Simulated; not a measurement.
## B and O on Ta(110), hollow start, 2x2 cell: work function, bands and core levels

Wanted: core-level shifts and unfolded surface bands for B and O on Ta(110), hollow start, 2x2 cell.

Main program and level: unnamed code; DFT, PBE, plane-wave PAW, default files, scalar-relativistic.

## Step 1: Set-up

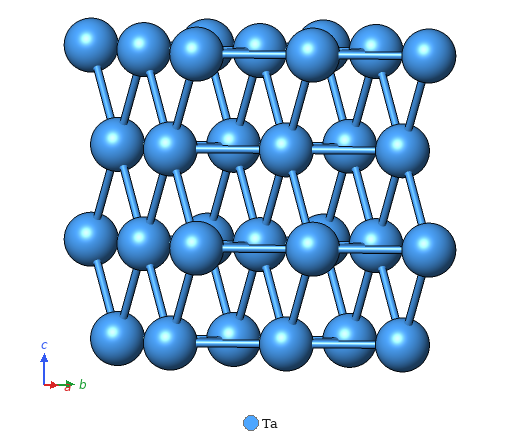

Start, viewed from the side, with the c axis up; tantalum blue. 2×2×1 cells are drawn. Some periodic images of atoms are drawn too.

The cell holds 4 atoms: 4 Ta. Its edges and angles: a = 3.310 Å, b = 2.867 Å, c = 22.022 Å, α = 90.0°, β = 90.0°, γ = 54.7°. It derives from Ta. Vacuum lies along c.

## Step 2: The clean face

The clean face is the reference for what the added atoms change.

input.yaml

```yaml
crystal:
  lattice:
    - [3.31, 0.0, 0.0]
    - [1.655, 2.3405234457, 0.0]
    - [0.0, 0.0, 22.0215703372]
  atoms:
    - { symbol: Ta, position: [0.0, 0.0, 0.659424833] }
    - { symbol: Ta, position: [0.5, 0.0, 0.553141611] }
    - { symbol: Ta, position: [0.0, 0.0, 0.446858389] }
    - { symbol: Ta, position: [0.5, 0.0, 0.340575167] }
kpoints:
  mp_grid: { grid: [16, 16, 1] }
scf:
  occupations: { method: fermi_dirac, width: 0.05 }
  n_extra_bands: 12
hamiltonian:
  xc: pbe
  pseudopotentials: { kind: paw }
output:
  forces: true
  write_potential: true
  volumetric_format: []
  dos:
    projected: true
    de: 0.05
    e_range: [-30, 12]
    method: { smearing: { sigma: 0.1, scheme: gaussian } }
efield:
  axis: 3
  dipole_correction: true
relax:
  f_tol: 0.03
  max_steps: 50
  constraints: [{ sites: [2, 3] }]
```

Command:

```console
> dft run input.yaml --threads 8 --pin off --max-ram 20480MiB --backend cpu --events-out ev --progress --plain --runs-dir out
```

Numbers of over 12 decimals in the logs are rounded to 6 here.

Output:

```text
scf.n_extra_bands = 12 over 26 filled bands (N_el = 52.0): the run solves 38 bands
Engine: dft, aarch64-unknown-linux-gnu
Pseudopotentials: kind: paw
Pseudopotential: Ta, paw, valence charge 13, recommended cutoff 420 eV (normal), Ta.paw
Functional definition: PBE
  parameter kappa = 0.804
  parameter beta = 0.066725
  exchange = pbe_x(kappa = kappa, mu = beta*pi^2/3)
  correlation = pbe_c(beta = beta)
Crystal: 4 atoms, lattice volume = 170.604 Å³
Basis set: ecut = 420 eV, 3347 PW (Γ), exchange–correlation on 48×40×300 points (8 copies of the dense FFT grid, shifted against one another)
Bands: 38, of which v1, the nominal top of the filled ones, is band 26 counted from 1 (25 counted from 0)
Symmetry: 4 space group operations
k-points: 73 of 256
Non-local potential: Ta, projectors of the file, l = 0: 3, l = 1: 2, l = 2: 2, l = 3: 1
PAW form: soft (Blöchl's): semilocal exchange-correlation on the pseudo side does not see the compensation charge
PAW one-centre angular grid: Ta, 590 points (default); XC on 64 Gauss nodes
Initial density: superposition of atomic densities (neutral atoms: chi_scale 0, normalization atom), corrected by the library's trained network
Initial wavefunctions: pseudopotential atomic-orbital guess
Functional: x = pbe(κ = 0.804, μ = 0.219515), c = pbe(β = 0.066725)
SCF iter   1: F=—  HF=-39726.741260 eV  |F-HF|=—  |Δ(HF+E_count)|=         —  Δρ=5.89e-3  dr2=1.22e0  ethr=1.77e-3  p=0.000 e·Å  D=1.55e-13 V/Å  ΔV_dip=-0.00 eV  dr2_dipole=2.81e-6  V_vac-E_F(+/−)=5.02/5.02 eV  ⟨swp⟩=6.7  Hψ=12199  notcnv=0  defer=47
efield: sawtooth ramp at fractional position 0.9500 (placed from the atoms, in the widest stretch of the axis that holds none; the zero of the levels goes with the place), width 0.1000; the density the first Hamiltonian is built on has a dipole p = 0.000 e·Å; the dipole correction subtracts the counter field D = 1.55e-13 V/Å, which shifts the + side's vacuum level by -0.00 eV against the − side's; the planar-averaged density in the ramp window peaks in size at 4.4e-5 e/Å³
preconditioner: auto → LDOS  [metal: Δε(μ)=0.021 eV  Ē_g=5.208 eV  σ=0.050 eV  W_gap=0.10  n_scr=14 (ndim 8)  ℏωp=12.7 eV  f_vac=0.489  D(μ)=5.66/eV (n_scr^D=36)  β→1.0]
SCF iter   2: F=—  HF=-39726.702352 eV  |F-HF|=—  |Δ(HF+E_count)|=   3.89e-2  Δρ=1.70e-3  dr2=9.06e-3  ethr=1.77e-3  p=0.000 e·Å  D=5.84e-6 V/Å  ΔV_dip=-0.00 eV  dr2_dipole=1.32e-6  V_vac-E_F(+/−)=4.85/4.85 eV  ⟨swp⟩=1.0  Hψ=3362  notcnv=0  defer=119
SCF iter   3: F=—  HF=-39726.702121 eV  |F-HF|=—  |Δ(HF+E_count)|=   2.31e-4  Δρ=5.26e-4  dr2=2.55e-3  ethr=1.74e-5  p=-0.000 e·Å  D=-3.85e-7 V/Å  ΔV_dip=0.00 eV  dr2_dipole=7.76e-8  V_vac-E_F(+/−)=4.87/4.87 eV  ⟨swp⟩=2.9  Hψ=5469  notcnv=0  defer=279
SCF iter   4: F=—  HF=-39726.702024 eV  |F-HF|=—  |Δ(HF+E_count)|=   9.71e-5  Δρ=1.36e-4  dr2=1.07e-4  ethr=4.90e-6  p=0.000 e·Å  D=2.06e-6 V/Å  ΔV_dip=-0.00 eV  dr2_dipole=4.67e-12  V_vac-E_F(+/−)=4.86/4.86 eV  ⟨swp⟩=2.4  Hψ=3582  notcnv=0  defer=279
iter 5 did not close the SCF: its close was put off for the readings that it lacked (scf_convergence_deferred on its scf_iter line)
SCF iter   5: F=-39726.702034 eV  HF=-39726.702033 eV  |F-HF|=8.39e-7  |Δ(HF+E_count)|=   8.87e-6  Δρ=3.38e-5  dr2=3.20e-6  ethr=2.06e-7  p=0.000 e·Å  D=1.15e-6 V/Å  ΔV_dip=-0.00 eV  dr2_dipole=4.43e-11  V_vac-E_F(+/−)=4.85/4.85 eV  ⟨swp⟩=2.2  Hψ=3361  notcnv=0  defer=279
SCF iter   6: F=-39726.702035 eV  HF=-39726.702035 eV  |F-HF|=1.40e-7  |Δ(HF+E_count)|=   2.24e-6  Δρ=1.28e-5  dr2=6.56e-7  ethr=6.16e-9  p=0.000 e·Å  D=6.23e-7 V/Å  ΔV_dip=-0.00 eV  dr2_dipole=1.67e-11  V_vac-E_F(+/−)=4.85/4.85 eV  ⟨swp⟩=15.2  Hψ=24231  notcnv=0
SCF 1 converged in 6 iterations: F = -39726.702035 eV  dr2 = 6.56e-7
  greatest PAW one-centre occupation: 0.999 electrons in one spin orbital (limit 2), on the Ta atom at site 3 (counted from 0), in its partial waves of l = 0
relax step   1: F+E_penalty+E_count = -39726.70203505 eV  Δ(F+E_penalty+E_count) = +0.000e0 eV  max|allowed force component| = 4.476e-1 eV/Å  Δτ_max = 0.0000 Å  (6 SCF iters, dr2 threshold 2.25e-5 eV, accepted)
Initial density: handed on by an earlier stage of this run
Initial wavefunctions: those handed on with the density
iter 1 solved again at ethr=2.35e-3 eV; its pass at ethr=3.10e-3 eV (dr2=1.22e0 eV) is discarded
SCF iter   1: F=—  HF=-39726.781910 eV  |F-HF|=—  |Δ(HF+E_count)|=         —  Δρ=1.08e-2  dr2=1.17e0  ethr=2.35e-3  p=0.000 e·Å  D=4.37e-7 V/Å  ΔV_dip=-0.00 eV  dr2_dipole=4.43e-3  V_vac-E_F(+/−)=4.89/4.89 eV  ⟨swp⟩=1.0  Hψ=10552  notcnv=0  defer=236
efield: sawtooth ramp at fractional position 0.9500 (handed on by an earlier solve), width 0.1000; the density the first Hamiltonian is built on has a dipole p = 0.000 e·Å; the dipole correction subtracts the counter field D = 4.37e-7 V/Å, which shifts the + side's vacuum level by -0.00 eV against the − side's; the planar-averaged density in the ramp window peaks in size at 1.8e-5 e/Å³
preconditioner: auto → LDOS  [metal: Δε(μ)=0.003 eV  Ē_g=5.351 eV  σ=0.050 eV  W_gap=0.02  n_scr=14 (ndim 8)  ℏωp=12.7 eV  f_vac=0.497  D(μ)=5.15/eV (n_scr^D=20)  β→1.0]
SCF iter   2: F=—  HF=-39726.719536 eV  |F-HF|=—  |Δ(HF+E_count)|=   6.24e-2  Δρ=6.41e-3  dr2=3.17e-1  ethr=2.25e-3  p=0.015 e·Å  D=1.55e-2 V/Å  ΔV_dip=-0.34 eV  dr2_dipole=1.94e-3  V_vac-E_F(+/−)=4.50/4.84 eV  ⟨swp⟩=2.9  Hψ=4149  notcnv=0  defer=236
SCF iter   3: F=—  HF=-39726.683834 eV  |F-HF|=—  |Δ(HF+E_count)|=   3.57e-2  Δρ=1.89e-3  dr2=2.57e-2  ethr=6.10e-4  p=0.007 e·Å  D=6.93e-3 V/Å  ΔV_dip=-0.15 eV  dr2_dipole=1.18e-3  V_vac-E_F(+/−)=4.71/4.86 eV  ⟨swp⟩=3.2  Hψ=5026  notcnv=0  defer=265
SCF iter   4: F=—  HF=-39726.680060 eV  |F-HF|=—  |Δ(HF+E_count)|=   3.77e-3  Δρ=4.25e-4  dr2=6.83e-4  ethr=4.94e-5  p=0.007 e·Å  D=7.51e-3 V/Å  ΔV_dip=-0.17 eV  dr2_dipole=3.01e-5  V_vac-E_F(+/−)=4.70/4.86 eV  ⟨swp⟩=2.7  Hψ=4707  notcnv=0  defer=268
SCF iter   5: F=—  HF=-39726.680083 eV  |F-HF|=—  |Δ(HF+E_count)|=   2.28e-5  Δρ=1.24e-4  dr2=8.34e-5  ethr=1.31e-6  p=0.007 e·Å  D=7.48e-3 V/Å  ΔV_dip=-0.16 eV  dr2_dipole=1.08e-5  V_vac-E_F(+/−)=4.70/4.86 eV  ⟨swp⟩=2.2  Hψ=3340  notcnv=0  defer=268
SCF iter   6: F=—  HF=-39726.680099 eV  |F-HF|=—  |Δ(HF+E_count)|=   1.58e-5  Δρ=3.85e-5  dr2=1.88e-5  ethr=2.41e-8  p=0.007 e·Å  D=7.30e-3 V/Å  ΔV_dip=-0.16 eV  dr2_dipole=6.77e-6  V_vac-E_F(+/−)=4.70/4.86 eV  ⟨swp⟩=19.3  Hψ=25524  notcnv=0
SCF iter   7: F=-39726.680101 eV  HF=-39726.680102 eV  |F-HF|=9.11e-7  |Δ(HF+E_count)|=   2.76e-6  Δρ=1.30e-5  dr2=1.50e-6  ethr=2.41e-8  p=0.007 e·Å  D=7.23e-3 V/Å  ΔV_dip=-0.16 eV  dr2_dipole=4.41e-8  V_vac-E_F(+/−)=4.70/4.86 eV  ⟨swp⟩=12.6  Hψ=20716  notcnv=0
SCF 2 converged in 7 iterations: F = -39726.680101 eV  dr2 = 1.50e-6
  greatest PAW one-centre occupation: 1.000 electrons in one spin orbital (limit 2), on the Ta atom at site 0 (counted from 0), in its partial waves of l = 0
relax step   2: F+E_penalty+E_count = -39726.68010080 eV  Δ(F+E_penalty+E_count) = +2.193e-2 eV  max|allowed force component| = 8.236e-1 eV/Å  Δτ_max = 0.1931 Å  (7 SCF iters, dr2 threshold 1.25e-5 eV, rejected (line search))
iter 1 solved again at ethr=7.51e-4 eV; its pass at ethr=3.10e-3 eV (dr2=3.90e-1 eV) is discarded
SCF iter   1: F=—  HF=-39726.755644 eV  |F-HF|=—  |Δ(HF+E_count)|=         —  Δρ=5.79e-3  dr2=3.75e-1  ethr=7.51e-4  p=0.007 e·Å  D=7.23e-3 V/Å  ΔV_dip=-0.16 eV  dr2_dipole=4.91e-4  V_vac-E_F(+/−)=4.68/4.84 eV  ⟨swp⟩=1.2  Hψ=9241  notcnv=0  defer=265
efield: sawtooth ramp at fractional position 0.9500 (handed on by an earlier solve), width 0.1000; the density the first Hamiltonian is built on has a dipole p = 0.007 e·Å; the dipole correction subtracts the counter field D = 7.23e-3 V/Å, which shifts the + side's vacuum level by -0.16 eV against the − side's; the planar-averaged density in the ramp window peaks in size at 9.4e-6 e/Å³
preconditioner: auto → LDOS  [metal: Δε(μ)=0.025 eV  Ē_g=5.245 eV  σ=0.050 eV  W_gap=0.12  n_scr=14 (ndim 8)  ℏωp=12.7 eV  f_vac=0.493  D(μ)=5.25/eV (n_scr^D=28)  β→1.0]
SCF iter   2: F=—  HF=-39726.734564 eV  |F-HF|=—  |Δ(HF+E_count)|=   2.11e-2  Δρ=3.31e-3  dr2=7.10e-2  ethr=7.21e-4  p=-0.003 e·Å  D=-2.66e-3 V/Å  ΔV_dip=0.06 eV  dr2_dipole=9.61e-3  V_vac-E_F(+/−)=4.92/4.86 eV  ⟨swp⟩=2.8  Hψ=3966  notcnv=0  defer=266
SCF iter   3: F=—  HF=-39726.725568 eV  |F-HF|=—  |Δ(HF+E_count)|=   9.00e-3  Δρ=1.04e-3  dr2=8.95e-3  ethr=1.37e-4  p=0.003 e·Å  D=3.09e-3 V/Å  ΔV_dip=-0.07 eV  dr2_dipole=6.76e-4  V_vac-E_F(+/−)=4.79/4.86 eV  ⟨swp⟩=2.5  Hψ=4672  notcnv=0  defer=270
SCF iter   4: F=—  HF=-39726.724444 eV  |F-HF|=—  |Δ(HF+E_count)|=   1.12e-3  Δρ=2.44e-4  dr2=4.43e-4  ethr=1.72e-5  p=0.003 e·Å  D=2.69e-3 V/Å  ΔV_dip=-0.06 eV  dr2_dipole=9.94e-5  V_vac-E_F(+/−)=4.80/4.86 eV  ⟨swp⟩=2.1  Hψ=3340  notcnv=0  defer=270
SCF iter   5: F=—  HF=-39726.724443 eV  |F-HF|=—  |Δ(HF+E_count)|=   8.04e-7  Δρ=8.28e-5  dr2=4.48e-5  ethr=8.52e-7  p=0.003 e·Å  D=2.77e-3 V/Å  ΔV_dip=-0.06 eV  dr2_dipole=2.73e-6  V_vac-E_F(+/−)=4.80/4.86 eV  ⟨swp⟩=2.0  Hψ=3333  notcnv=0  defer=270
SCF iter   6: F=—  HF=-39726.724334 eV  |F-HF|=—  |Δ(HF+E_count)|=   1.09e-4  Δρ=1.98e-5  dr2=1.98e-6  ethr=8.62e-8  p=0.003 e·Å  D=2.92e-3 V/Å  ΔV_dip=-0.06 eV  dr2_dipole=5.16e-7  V_vac-E_F(+/−)=4.80/4.86 eV  ⟨swp⟩=2.0  Hψ=3535  notcnv=0  defer=270
SCF iter   7: F=—  HF=-39726.724334 eV  |F-HF|=—  |Δ(HF+E_count)|=   3.79e-7  Δρ=5.95e-6  dr2=1.71e-7  ethr=3.81e-9  p=0.003 e·Å  D=2.96e-3 V/Å  ΔV_dip=-0.07 eV  dr2_dipole=7.09e-9  V_vac-E_F(+/−)=4.80/4.86 eV  ⟨swp⟩=2.5  Hψ=4384  notcnv=0  defer=270
SCF iter   8: F=-39726.724334 eV  HF=-39726.724334 eV  |F-HF|=2.26e-9  |Δ(HF+E_count)|=   8.52e-8  Δρ=1.67e-6  dr2=1.80e-8  ethr=1.92e-10  p=0.003 e·Å  D=3.00e-3 V/Å  ΔV_dip=-0.07 eV  dr2_dipole=1.91e-11  V_vac-E_F(+/−)=4.79/4.86 eV  ⟨swp⟩=16.5  Hψ=21436  notcnv=0
SCF 3 converged in 8 iterations: F = -39726.724334 eV  dr2 = 1.80e-8
relax step   3: F+E_penalty+E_count = -39726.72433416 eV  Δ(F+E_penalty+E_count) = -2.230e-2 eV  max|allowed force component| = 2.027e-2 eV/Å  Δτ_max = 0.0955 Å  (8 SCF iters, accepted)
NSCF: frozen V_eff on 73 k-points
the band table was solved once a step of the walk had ended and its energy, with any forces and stress, was formed, with the checks that follow a solve (13878 applications of the Hamiltonian). They found nothing against the state; the energy, forces and stress were not computed again (output.eigenvalues in the input reference)
WARN: The output density's exchange-correlation potential varies sharply where the density is thin. Do not read a vacuum level from v_tot or v_xc, or from such a field of the output density. On a cell that repeats whose density bears no net charge and no dipole along the vacuum's axis use v_es (v_loc + v_h of the components); under efield.dipole_correction with no amplitude use v_es + v_field, which holds any externa [...]
SCF converged after 8 iterations
Free energy (F): -39726.724334 eV
Harris-Foulkes:  -39726.724334 eV  (|F-HF|=2.26e-9)
Internal energy: -39726.681452 eV  (E = F + TS)
E sigma→0 (E₀):  -39726.702893 eV
Entropy (-TS):   -0.042882 eV (-10.721 meV/atom)
Fermi energy:    5.290179 eV
Dipole field:    D = 0.002992 V/Å  (p = 0.002821 e·Å, saw-weighted, corrected)
Work function:   Φ+ = 4.7948 eV   Φ− = 4.8607 eV
Levels:          The Fermi level and band energies are counted from a zero that moves with the ramp; work functions are not
--- Per-component energies (eV) ---
  E_band       = -1113.534408
  E_kinetic    = 1457.861146
  E_local      = -42247.429408  (includes V_loc(G=0)·N_el)
  E_nonlocal   = 59.619798
  E_hartree    = 20439.310092
  E_xc         = -870.177074
  E_vxc        = -811.295176  (∫ρ·V_xc dr)
  E_paw        = -33585.911834  (= ΣΔE_a)
  E_vpaw       = -450.894263  (= ΣTr[D̂ρ^β])
  E_aug_tail   = 0.000572  (compensation charges beyond the density's cutoff)
  E_efield     = 0.000004  (sawtooth field / dipole correction)
  E_vefield    = 0.003661  (∫n·V_field dr)
  E_ewald      = 15020.045251
  E_smearing   = -0.042882  (= −TS)
  E_closure    = -0.000000  (closes the sum)
  Σ components = -39726.724334   (vs F -39726.724334, Δ=0.00e0)
--- Forces (eV/Å), atoms counted from 1 ---
  atom   1  Ta     0.00000000     0.00000000     0.02027356
  atom   2  Ta     0.00000000    -0.00000000    -0.01148253
  atom   3  Ta     0.00000000    -0.00000000    -0.46748629
  atom   4  Ta     0.00000000     0.00000000     0.45872247
  max |Σ_I F_I| component: 2.72e-5 eV/Å
--- Band table (eV; the first three rows and the last of 73) ---
  k-point 0: bands = [... 22 lower, 4.7882, 5.0032, 5.1144, 5.6802, 5.7221, 5.8677, 6.3114, 6.5660, ... 8 higher]
  k-point 1: bands = [... 22 lower, 4.7965, 5.1463, 5.1564, 5.6066, 5.8198, 5.8825, 6.2195, 6.2712, ... 8 higher]
  k-point 2: bands = [... 22 lower, 4.8581, 5.0399, 5.3916, 5.5289, 5.6027, 5.9124, 6.0532, 6.3325, ... 8 higher]
  k-point 72: bands = [... 22 lower, 4.0229, 4.4821, 4.5083, 4.6812, 5.4757, 5.5239, 5.7528, 7.5447, ... 8 higher]
--- Relaxed structure (3 steps of the walk, 2 accepted, 0 SCFs on fresh bases) ---
  F+E_penalty+E_count = -39726.72433416 eV   max|allowed force component| = 2.027e-2 eV/Å
  atoms:
    - { symbol: Ta, position: [1.1327938433639588e-18, -2.2655876867279176e-18, 0.655087] }
    - { symbol: Ta, position: [0.5, 0, 0.553215] }
    - { symbol: Ta, position: [0.0, 0.0, 0.446858389] }
    - { symbol: Ta, position: [0.5, 0.0, 0.340575167] }
```

It took 14 s on 8 threads of Arm Neoverse V2, shared host; peak memory 0.65 GiB; 1.8 min of CPU time.

Relaxation path:

```csv
step,energy less that of the first step (eV),largest force component (eV/Å)
1,0.0000,0.4476
2,0.0219,0.8236
3,-0.0223,0.0203
```

Relaxation step 2 was tried and not accepted.

The run keeps the 4 symmetry operations that it works with, so distortions that break them were not tested.

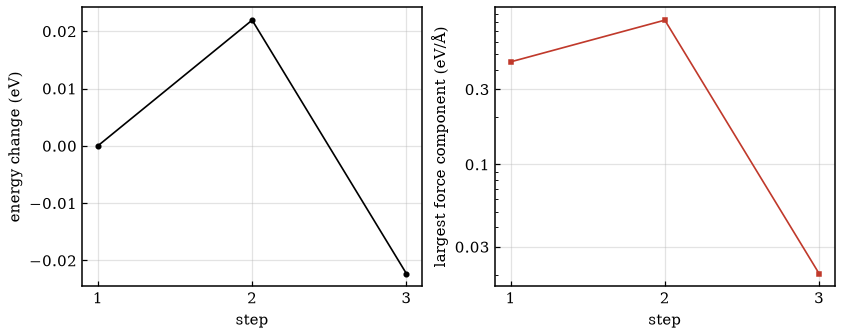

Energy and largest force along the relaxation.

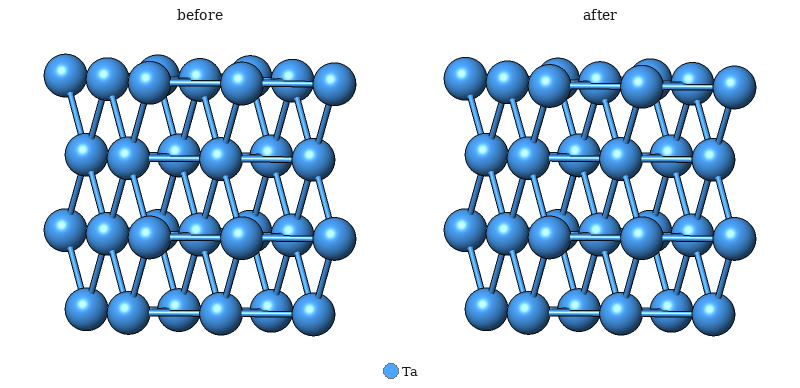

The structure before and after the relaxation, drawn at the same scale.

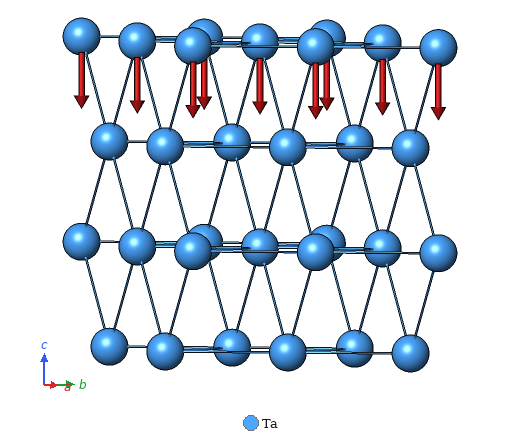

Displacements in the relaxation, exaggerated; the longest in the cell stands for 0.10 Å. 2×2×1 cells are drawn. Some periodic images of atoms are drawn too.

The atoms that moved most (Å):

```csv
atom,dx,dy,dz,length
Ta1,0.000,0.000,-0.096,0.096
```

Final coordinates:

```cif
data_structure
_symmetry_space_group_name_H-M 'P 1'
_symmetry_Int_Tables_number 1
_cell_length_a 3.3100
_cell_length_b 2.8665
_cell_length_c 22.0216
_cell_angle_alpha 90.000
_cell_angle_beta 90.000
_cell_angle_gamma 54.736
_cell_volume 170.60
loop_
_atom_site_label
_atom_site_type_symbol
_atom_site_fract_x
_atom_site_fract_y
_atom_site_fract_z
_atom_site_occupancy
Ta1 Ta 0.00000 0.00000 0.65509 1
Ta2 Ta 0.50000 0.00000 0.55322 1
Ta3 Ta 0.00000 0.00000 0.44686 1
Ta4 Ta 0.50000 0.00000 0.34058 1
```

Numbers from this step:

```
free energy                                    : -39726.7243 eV
energy at zero smearing                        : -39726.7029 eV
smearing term TS                               : 0.04288 eV
Fermi energy                                   : 5.290 eV
symmetry operations                            : 4
zero of energy                                 : Fermi level
share of occupied states in no projected shell : 0.018 of the occupied states in the window
DOS at the Fermi level                         : 5.109 states/eV/cell
work function, upper face                      : 4.795 eV
work function, lower face                      : 4.861 eV
```

Maxima picked by a test of local sharpness, so broad peaks and shoulders can be missing; peaks within 0.45 eV of a curve's cut are left out. Valence peaks, by row:

```csv
photon energy (eV),binding energy (eV),height (% of the maximum within 13 eV),main shell,its share (%)
21.2,2.9,48.4,Ta 5d,99.72
21.2,1.05,100,Ta 5d,99.69
150,2.95,51.17,Ta 5d,85.82
150,0.8,100,Ta 5d,94.46
1487,2.9,51.41,Ta 5d,95.39
1487,1.1,100,Ta 5d,98.63
5415,2.95,54.28,Ta 5d,88.48
5415,1.1,100,Ta 5d,96.62
8048,2.95,57.06,Ta 5d,82.45
8048,1.05,100,Ta 5d,94.37
```

The planar mean, electrostatic potential oscillates, so the rows of the table below give means over windows of 2 Å about each position, cut where the curve ends. Its maxima inside the range that stand out by 2 % of the span (Å: eV): 8.7: -1.26, 11.0: -1.24, 13.4: -2.26. Its minima: 7.5: -19.7, 9.8: -19.5, 12.2: -19.5, 14.4: -19.6.

From the Fermi level. Table of planar mean, electrostatic potential by z; means over each step:

```csv
z (Å),"planar mean, electrostatic potential (eV)"
0,4.84
2,4.86
4,4.81
6,0.518
8,-10.5
10,-11.2
12,-11.2
14,-11.1
16,1.07
18,4.76
20,4.79
```

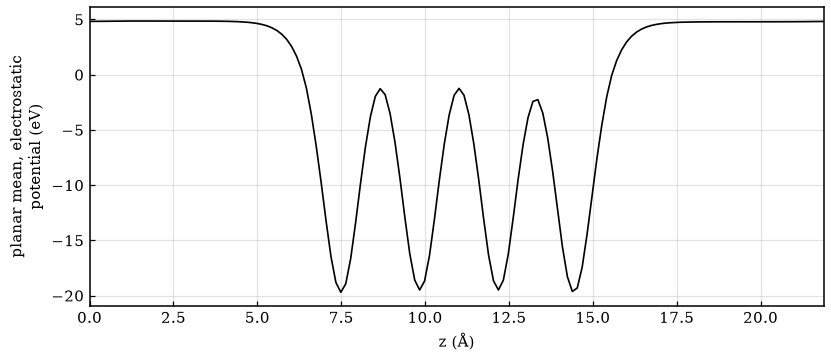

Planar mean, electrostatic potential against z.

The spectra weight each projected shell by its atomic cross section (Dirac–Hartree–Slater) and angular factor, for linear light with the analyser at 0° from the polarisation. Broadening, on top of any smearing of the DOS itself: a Gaussian of 0.6 eV and a Lorentzian of 0.2 eV plus 0.03 times the binding energy (full widths), Fermi edge at 20 K. Each atom is damped by exp[−depth/(λ cos θ)], θ = 75° from the normal, λ from the universal curve. The files freeze Ta 4f, so the spectra stop above those lines. Curves are cut 10 eV under the photon energy, above any shell that the free atom's threshold puts out of reach, or at the lower edge of the window: 9.2 eV at 21.2 eV, 9.2 eV at 150 eV, 9.2 eV at 1486.7 eV, 9.2 eV at 5414.7 eV and 9.2 eV at 8047.8 eV. Dipole terms alone, which is rough above 3 keV; no background, satellites or final-state effects.

How the area divides among the shells (%):

```csv
shell,21.2 eV,150 eV,1486.7 eV,5414.7 eV,8047.8 eV
Ta 6s,0.0,13.5,4.8,11.6,17.6
Ta 5d,99.6,86.3,94.9,87.8,81.5
```

At the Fermi level the DOS is 5.11 states/eV a cell, and on the broadened curves Ta 5d holds 84 % of the total there.

(Part 1 of 5 ends here.)

[Logs are printed without paths, hosts, clocks, repeated set-up lines and the standing remarks that a program may print on its own settings, such as how far it seeks lower states.]

[Hosts, paths, dates, database ids (printed as entryN), source tags and the programs' standing remarks are cut or masked in the printed files.]

[Maps of the electrostatic potential energy from the program leave out the sawtooth potential of an applied field or a dipole correction, so their vacuum need not be flat; work functions include it.]
